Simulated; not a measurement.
Al: geometry relaxation

System: Al (Fm-3m, 1 atom in the cell).
Method: DFT, r2SCAN, PAW with the program's default frozen-core files, scalar-relativistic, no spin polarisation.

The structure was built on a prototype by a generator; it need not be a known phase. It belongs to a series of runs on one base structure; here: bulk cell relaxed. Figures and captions count atoms from 1; the log counts them from 0 in places.

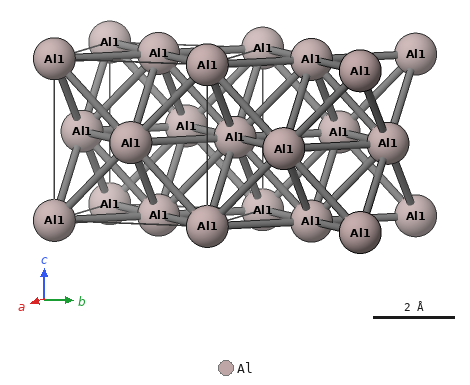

Figure 1. The starting structure (ball-and-stick view of the cell 4 times as large as that of the calculation, set on its symmetry axes, repeated 1 × 2 × 1, seen slightly off an axis; atoms are numbered from 1 in the order of the input). Near neighbours in the crystal (not all of them lie inside the picture): Al has 12 Al at 2.86 Å.

**The input**
```yaml
crystal:
  lattice:
    - [0.0, 2.0251003354, 2.0251003354]
    - [2.0251003354, 0.0, 2.0251003354]
    - [2.0251003354, 2.0251003354, 0.0]
  atoms:
    - { symbol: Al, position: [0.0, 0.0, 0.0] }
kpoints:
  mp_grid: { grid: [18, 18, 18] }
scf:
  occupations: { method: fermi_dirac, width: 0.05 }
hamiltonian:
  xc: r2scan
  pseudopotentials: { kind: paw }
output:
  forces: true
  stress: true
relax:
  f_tol: 0.005
  max_steps: 40
  cell: {}
```

Hardware: 2 threads of Intel Xeon (Sapphire Rapids), 64 GiB of memory available, shared host.

Launch command:
```bash
dft run input.yaml --threads 2 --pin off --max-ram 4096MiB --backend cpu --events-out ev --progress --plain --runs-dir out
```

**Output**
```
Engine: dft, x86_64-unknown-linux-gnu
Pseudopotentials: kind: paw
Pseudopotential: Al, paw, valence charge 3, recommended cutoff 500 eV (meta_gga), Al.paw
Functional definition: r2SCAN
  parameter k0 = 0.174
  parameter k1 = 0.065
  parameter a1 = 4.9479
  exchange = r2scan_x(k0 = k0, k1 = k1, a1 = a1)
  correlation = r2scan_c
Crystal: 1 atoms, lattice volume = 16.610 Å³
Basis set: ecut = 500 eV, 411 PW (Γ), exchange–correlation on 96×96×96 points (64 copies of the dense FFT grid, shifted against one another)
Bands: 6, of which v1, the nominal top of the filled ones, is band 2 counted from 1 (1 counted from 0)
Symmetry: 48 space group operations
Space group: Fm-3m (ITA 225), of the structure as read, at distance tolerance 2.6e-5 Å
k-points: 195 of 5832
Non-local potential: Al, projectors of the file, l = 0: 2, l = 1: 2, l = 2: 1
PAW form: soft (Blöchl's): semilocal exchange-correlation on the pseudo side does not see the compensation charge
PAW frozen core: Al, regenerated for the run's functional (the file was generated under x = pbe(κ = 0.804, μ = 0.2195149727645171), c = pbe(β = 0.06672455060314922))
PAW one-centre angular grid: Al, 302 points (default); XC on 160 Gauss nodes
Initial density: superposition of atomic densities (neutral atoms: chi_scale 0, normalization atom), corrected by the library's trained network
Initial wavefunctions: pseudopotential atomic-orbital guess
Functional: x = r2scan, c = r2scan; τ floored in thin density (d = 2e-4 eV/Å³)
SCF iter   1: F=—  HF=-540.394012 eV  |F-HF|=—  |Δ(HF+E_count)|=         —  Δρ=3.49e-3  dr2=2.29e-3  dr2_τ=4.16e-3  ethr=1.77e-3  ⟨swp⟩=4.8  Hψ=10385  notcnv=0
preconditioner: auto → none  [metal: Δε(μ)=0.027 eV  Ē_g=14.030 eV  σ=0.050 eV  W_gap=0.13  n_scr=0 (ndim 8)  ℏωp=15.8 eV  f_vac=0.000  D(μ)=0.53/eV (n_scr^D=0)]
SCF iter   2: F=—  HF=-540.401932 eV  |F-HF|=—  |Δ(HF+E_count)|=   7.92e-3  Δρ=2.34e-3  dr2=1.02e-3  dr2_τ=2.72e-6  ethr=7.65e-5  ⟨swp⟩=2.1  Hψ=3827  notcnv=0  defer=75
SCF iter   3: F=—  HF=-540.401875 eV  |F-HF|=—  |Δ(HF+E_count)|=   5.64e-5  Δρ=1.03e-3  dr2=1.86e-4  dr2_τ=5.97e-7  ethr=3.40e-5  ⟨swp⟩=1.1  Hψ=1112  notcnv=0  defer=75
SCF iter   4: F=—  HF=-540.401869 eV  |F-HF|=—  |Δ(HF+E_count)|=   6.56e-6  Δρ=3.26e-4  dr2=1.80e-5  dr2_τ=2.50e-8  ethr=6.21e-6  ⟨swp⟩=1.0  Hψ=1095  notcnv=0  defer=75
SCF iter   5: F=—  HF=-540.401869 eV  |F-HF|=—  |Δ(HF+E_count)|=   5.58e-7  Δρ=5.97e-5  dr2=5.91e-7  dr2_τ=6.78e-10  ethr=5.99e-7  ⟨swp⟩=1.0  Hψ=1095  notcnv=0  defer=75
SCF iter   6: F=-540.401870 eV  HF=-540.401870 eV  |F-HF|=1.33e-9  |Δ(HF+E_count)|=   5.45e-8  Δρ=7.54e-6  dr2=9.62e-9  dr2_τ=1.30e-11  ethr=3.33e-9  ⟨swp⟩=3.5  Hψ=2433  notcnv=0
SCF 1 converged in 6 iterations: F = -540.401870 eV  dr2 = 9.62e-9
  greatest PAW one-centre occupation: 0.434 electrons in one spin orbital (limit 2), on the Al atom at site 0 (counted from 0), in its partial waves of l = 0
relax step   1: F+E_penalty+E_count = -540.40186954 eV  Δ(F+E_penalty+E_count) = +0.000e0 eV  max|allowed force component| = 0.000e0 eV/Å  Δτ_max = 0.0000 Å  P = -3.601 GPa  Ω = 16.610 Å³  (6 SCF iters, dr2 threshold 1.00e-7 eV, accepted)
Crystal: 1 atoms, lattice volume = 15.737 Å³
Initial density: handed on by an earlier stage of this run
Initial wavefunctions: those handed on with the density
iter 1 solved again at ethr=7.68e-6 eV; its pass at ethr=3.10e-3 eV (dr2=2.31e-4 eV) is discarded
SCF iter   1: F=—  HF=-540.410042 eV  |F-HF|=—  |Δ(HF+E_count)|=         —  Δρ=1.26e-3  dr2=2.36e-4  dr2_τ=2.31e-4  ethr=7.68e-6  ⟨swp⟩=1.4  Hψ=12061  notcnv=0
preconditioner: auto → none  [metal: Δε(μ)=0.025 eV  Ē_g=14.525 eV  σ=0.050 eV  W_gap=0.12  n_scr=0 (ndim 8)  ℏωp=16.2 eV  f_vac=0.000  D(μ)=0.47/eV (n_scr^D=0)]
SCF iter   2: F=—  HF=-540.409669 eV  |F-HF|=—  |Δ(HF+E_count)|=   3.73e-4  Δρ=7.74e-4  dr2=9.36e-5  dr2_τ=9.69e-7  ethr=7.68e-6  ⟨swp⟩=2.0  Hψ=2102  notcnv=0
SCF iter   3: F=—  HF=-540.409597 eV  |F-HF|=—  |Δ(HF+E_count)|=   7.20e-5  Δρ=1.37e-4  dr2=2.82e-6  dr2_τ=3.20e-8  ethr=3.12e-6  ⟨swp⟩=1.0  Hψ=1175  notcnv=0
SCF iter   4: F=—  HF=-540.409597 eV  |F-HF|=—  |Δ(HF+E_count)|=   1.93e-7  Δρ=4.99e-5  dr2=3.59e-7  dr2_τ=1.79e-9  ethr=9.41e-8  ⟨swp⟩=1.0  Hψ=1170  notcnv=0
SCF iter   5: F=-540.409597 eV  HF=-540.409597 eV  |F-HF|=2.78e-10  |Δ(HF+E_count)|=   3.12e-8  Δρ=3.22e-6  dr2=1.40e-9  dr2_τ=3.36e-12  ethr=3.33e-9  ⟨swp⟩=3.7  Hψ=2520  notcnv=0
SCF 2 converged in 5 iterations: F = -540.409597 eV  dr2 = 1.40e-9
  greatest PAW one-centre occupation: 0.435 electrons in one spin orbital (limit 2), on the Al atom at site 0 (counted from 0), in its partial waves of l = 0
relax step   2: F+E_penalty+E_count = -540.40959736 eV  Δ(F+E_penalty+E_count) = -7.728e-3 eV  max|allowed force component| = 0.000e0 eV/Å  Δτ_max = 0.0000 Å  P = +1.009 GPa  Ω = 15.737 Å³  energy of the carried Pulay correction = +1.823e-5 eV  (5 SCF iters, dr2 threshold 1.00e-7 eV, accepted)
Crystal: 1 atoms, lattice volume = 15.920 Å³
iter 1 solved again at ethr=3.54e-7 eV; its pass at ethr=3.10e-3 eV (dr2=1.06e-5 eV) is discarded
SCF iter   1: F=—  HF=-540.410123 eV  |F-HF|=—  |Δ(HF+E_count)|=         —  Δρ=2.75e-4  dr2=1.16e-5  dr2_τ=1.15e-5  ethr=3.54e-7  ⟨swp⟩=2.4  Hψ=11383  notcnv=0
preconditioner: auto → none  [metal: Δε(μ)=0.051 eV  Ē_g=14.425 eV  σ=0.050 eV  W_gap=0.25  n_scr=0 (ndim 8)  ℏωp=16.1 eV  f_vac=0.000  D(μ)=0.48/eV (n_scr^D=0)]
SCF iter   2: F=—  HF=-540.410121 eV  |F-HF|=—  |Δ(HF+E_count)|=   1.93e-6  Δρ=1.72e-4  dr2=4.66e-6  dr2_τ=4.67e-8  ethr=3.54e-7  ⟨swp⟩=2.0  Hψ=1463  notcnv=0
SCF iter   3: F=—  HF=-540.410117 eV  |F-HF|=—  |Δ(HF+E_count)|=   3.49e-6  Δρ=3.21e-5  dr2=1.48e-7  dr2_τ=2.24e-9  ethr=1.55e-7  ⟨swp⟩=1.1  Hψ=1184  notcnv=0
SCF iter   4: F=-540.410117 eV  HF=-540.410117 eV  |F-HF|=3.40e-9  |Δ(HF+E_count)|=   2.08e-8  Δρ=1.14e-5  dr2=1.78e-8  dr2_τ=1.17e-10  ethr=3.33e-9  ⟨swp⟩=3.3  Hψ=2409  notcnv=0
SCF 3 converged in 4 iterations: F = -540.410117 eV  dr2 = 1.78e-8
relax step   3: F+E_penalty+E_count = -540.41011737 eV  Δ(F+E_penalty+E_count) = -5.200e-4 eV  max|allowed force component| = 0.000e0 eV/Å  Δτ_max = 0.0000 Å  P = -0.080 GPa  Ω = 15.920 Å³  energy of the carried Pulay correction = +1.433e-5 eV  (4 SCF iters, dr2 threshold 1.00e-7 eV, accepted)
Crystal: 1 atoms, lattice volume = 15.907 Å³
iter 1 solved again at ethr=4.37e-9 eV; its pass at ethr=3.10e-3 eV (dr2=1.31e-7 eV) is discarded
SCF iter   1: F=—  HF=-540.410121 eV  |F-HF|=—  |Δ(HF+E_count)|=         —  Δρ=2.96e-5  dr2=1.40e-7  dr2_τ=6.22e-8  ethr=4.37e-9  ⟨swp⟩=2.0  Hψ=11344  notcnv=0
preconditioner: auto → none  [metal: Δε(μ)=0.050 eV  Ē_g=14.431 eV  σ=0.050 eV  W_gap=0.24  n_scr=0 (ndim 8)  ℏωp=16.1 eV  f_vac=0.000  D(μ)=0.49/eV (n_scr^D=0)]
SCF iter   2: F=—  HF=-540.410121 eV  |F-HF|=—  |Δ(HF+E_count)|=   8.01e-8  Δρ=1.77e-5  dr2=4.89e-8  dr2_τ=2.78e-10  ethr=4.37e-9  ⟨swp⟩=2.1  Hψ=1459  notcnv=0
SCF iter   3: F=-540.410121 eV  HF=-540.410121 eV  |F-HF|=6.31e-11  |Δ(HF+E_count)|=   2.26e-8  Δρ=2.92e-6  dr2=1.26e-9  dr2_τ=1.50e-11  ethr=5.32e-10  ⟨swp⟩=3.0  Hψ=3491  notcnv=0
SCF 4 converged in 3 iterations: F = -540.410121 eV  dr2 = 1.26e-9
relax step   4: F+E_penalty+E_count = -540.41012112 eV  Δ(F+E_penalty+E_count) = -3.752e-6 eV  max|allowed force component| = 0.000e0 eV/Å  Δτ_max = 0.0000 Å  P = -0.002 GPa  Ω = 15.907 Å³  energy of the carried Pulay correction = +1.462e-5 eV  (3 SCF iters, dr2 threshold 1.60e-8 eV, accepted)
Initial wavefunctions: pseudopotential atomic-orbital guess (no wavefunctions were taken with the density)
iter 1 solved again at ethr=3.31e-10 eV; its pass at ethr=3.10e-3 eV (dr2=9.92e-9 eV) is discarded
SCF iter   1: F=—  HF=-540.410103 eV  |F-HF|=—  |Δ(HF+E_count)|=         —  Δρ=8.23e-6  dr2=1.98e-9  dr2_τ=2.22e-9  ethr=3.31e-10  ⟨swp⟩=3.4  Hψ=14299  notcnv=0
preconditioner: auto → none  [metal: Δε(μ)=0.050 eV  Ē_g=14.432 eV  σ=0.050 eV  W_gap=0.24  n_scr=0 (ndim 8)  ℏωp=16.1 eV  f_vac=0.000  D(μ)=0.49/eV (n_scr^D=0)]
SCF iter   2: F=—  HF=-540.410103 eV  |F-HF|=—  |Δ(HF+E_count)|=   1.23e-8  Δρ=4.18e-6  dr2=4.64e-10  dr2_τ=5.15e-11  ethr=6.60e-11  ⟨swp⟩=2.0  Hψ=1462  notcnv=0
SCF iter   3: F=-540.410103 eV  HF=-540.410103 eV  |F-HF|=9.89e-12  |Δ(HF+E_count)|=   3.49e-9  Δρ=1.69e-7  dr2=1.31e-12  dr2_τ=1.90e-13  ethr=1.00e-12  ⟨swp⟩=3.4  Hψ=3907  notcnv=0
SCF 5 converged in 3 iterations: F = -540.410103 eV  dr2 = 1.31e-12
relax step   5: F+E_penalty+E_count = -540.41010306 eV  Δ(F+E_penalty+E_count) = +1.806e-5 eV  max|allowed force component| = 0.000e0 eV/Å  Δτ_max = 0.0000 Å  P = -0.000 GPa  Ω = 15.907 Å³  stress off target by 4.89e-5 GPa  SCF on the basis re-selected at this cell (its energy is not comparable with the rows above)  (3 SCF iters)
```

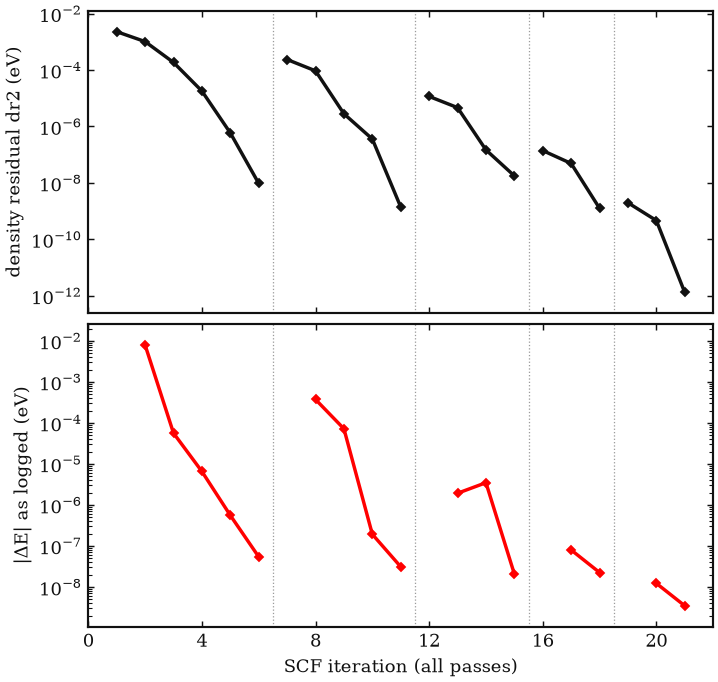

Figure 2. Convergence of the self-consistent field: density residual dr2 and size of the energy change against the SCF iteration. The dotted lines part the SCF passes of the relaxation: geometry steps, rejected trials and re-solves on a re-selected basis. The 5 passes take 3 to 6 iterations each, 21 in all.

```
basis re-selected at this cell: Δ(F+E_penalty+E_count) = +1.806e-5 eV, ΔP = +0.002 GPa vs the last step (what re-selecting the basis moved, of the pressure what is left beyond the Pulay correction that the steps carried, after the strain that the cell walked since its last selection, with what the two solves' SCF thresholds leave and, on support functions, any second-order correction that the steps lacked; it is no measure of the basis error at this ecutwfc). This SCF's stress stands 4.89e-5 GPa from its target on what of the cell is left free (relax.cell.stress_tol is 5.00e-2 GPa) and its largest allowed force component is 0.00e0 eV/Å (relax.f_tol is 5.00e-3 eV/Å): within both
SCF converged after 3 iterations
Free energy (F): -540.410103 eV
Harris-Foulkes:  -540.410103 eV  (|F-HF|=9.89e-12)
Internal energy: -540.406289 eV  (E = F + TS)
E sigma→0 (E₀):  -540.408196 eV
Entropy (-TS):   -0.003814 eV (-3.814 meV/atom)
Fermi energy:    8.363427 eV
--- Per-component energies (eV) ---
  E_band       = 10.623417
  E_kinetic    = 23.556495
  E_local      = 10.829064  (includes V_loc(G=0)·N_el)
  E_nonlocal   = 9.600373
  E_hartree    = 0.126696
  E_xc         = -36.921687
  E_vxc        = -31.427279  (∫ρ·V_xc dr)
  E_paw        = -473.119366  (= ΣΔE_a)
  E_vpaw       = -3.414728  (= ΣTr[D̂ρ^β])
  E_aug_tail   = -0.000001  (compensation charges beyond the density's cutoff)
  E_vtau       = 1.226101  (kinetic-family band-sum trace: ∫τ·v_τ [+ j·A + Jᵃ·Aᵃ] dr)
  E_ewald      = -74.417754
  E_core_change = -0.060108  (= ΣΔE_core)
  E_smearing   = -0.003814  (= −TS)
  E_closure    = 0.000000  (closes the sum)
  Σ components = -540.410103   (vs F -540.410103, Δ=0.00e0)
--- Forces (eV/Å), atoms counted from 1 ---
  atom   1  Al    -0.00000000    -0.00000000    -0.00000000
  max |Σ_I F_I| component: 3.21e-34 eV/Å
--- Stress (GPa, compression-positive) ---
       -0.000049       0.000000       0.000000
        0.000000      -0.000049       0.000000
        0.000000       0.000000      -0.000049
  P = ⅓ Tr σ = -0.0000 GPa (-0.000 kbar)
--- Relaxed structure (4 steps of the walk, 4 accepted, 1 SCFs on fresh bases) ---
  F+E_penalty+E_count = -540.41010306 eV   max|allowed force component| = 0.000e0 eV/Å   (the final SCF, on the basis selected at the relaxed cell)
  cell:  # Å, volume = 15.9068 Å³
    - [-3.176646001758345e-34, 1.9961079891720264, 1.9961079891720264]
    - [1.9961079891720264, -9.291092441233053e-34, 1.9961079891720264]
    - [1.9961079891720264, 1.9961079891720264, -8.152595252632945e-34]
  atoms:
    - { symbol: Al, position: [0.0, 0.0, 0.0] }
```

**Trajectory as extended XYZ (Å, eV, eV/Å), 5 frames, from step=1 to step=5**
```
1
Lattice="0.0000 2.0251 2.0251 2.0251 0.0000 2.0251 2.0251 2.0251 0.0000" Properties=species:S:1:pos:R:3:forces:R:3 step=1 energy=-540.40187 pressure_GPa=-3.60
Al    0.0000    0.0000    0.0000    0.0000   0.0000   0.0000
1
Lattice="0.0000 1.9890 1.9890 1.9890 0.0000 1.9890 1.9890 1.9890 0.0000" Properties=species:S:1:pos:R:3:forces:R:3 step=2 energy=-540.40960 pressure_GPa=1.01
Al    0.0000    0.0000    0.0000    0.0000   0.0000   0.0000
1
Lattice="0.0000 1.9967 1.9967 1.9967 0.0000 1.9967 1.9967 1.9967 0.0000" Properties=species:S:1:pos:R:3:forces:R:3 step=3 energy=-540.41012 pressure_GPa=-0.08
Al    0.0000    0.0000    0.0000    0.0000   0.0000   0.0000
1
Lattice="0.0000 1.9961 1.9961 1.9961 0.0000 1.9961 1.9961 1.9961 0.0000" Properties=species:S:1:pos:R:3:forces:R:3 step=4 energy=-540.41012 pressure_GPa=-0.00
Al    0.0000    0.0000    0.0000    0.0000   0.0000   0.0000
1
Lattice="0.0000 1.9961 1.9961 1.9961 0.0000 1.9961 1.9961 1.9961 0.0000" Properties=species:S:1:pos:R:3:forces:R:3 step=5 energy=-540.41010 pressure_GPa=-0.00
Al    0.0000    0.0000    0.0000    0.0000   0.0000   0.0000
```

**Summary**

```tsv
quantity	value
outcome	converged
space group (tolerance 0.01 Å)	Fm-3m (225)
electrons treated	3
free energy	−540.4101 eV
Fermi energy	8.363 eV
pressure	0.00 GPa
final volume	15.91 Å³
largest force (length of the vector) at the end	under 0.001 eV/Å
final cell	a = 2.823 Å, b = 2.823 Å, c = 2.823 Å, α = 60.00°, β = 60.00°, γ = 60.00°
wall time	6.3 s (CPU time 11 s)
peak memory	0.4 GiB
```
